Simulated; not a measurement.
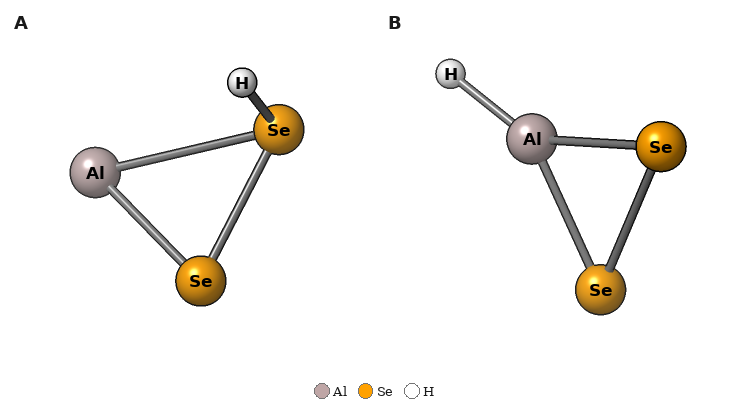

2 stationary structures of one formula. Geometries: PBE0-D4/def2-TZVP. Electronic energies: RHF-CCSD(T) (frozen core)/def2-TZVPP, without zero-point energy. No frequency run is at hand to confirm each as a minimum.

**Rank them by energy, lowest first.**

B is lowest (C2v); A lies 13.0 kcal/mol above it (C1).

Of two timed runs behind this (CCSD(T)/def2-TZVPP; inputs of 4 atoms), the shorter needed 12 s of wall time and the longer 36 s, on 2 threads of Intel Xeon Platinum 8488C. The hosts were shared, and the program was a development build.
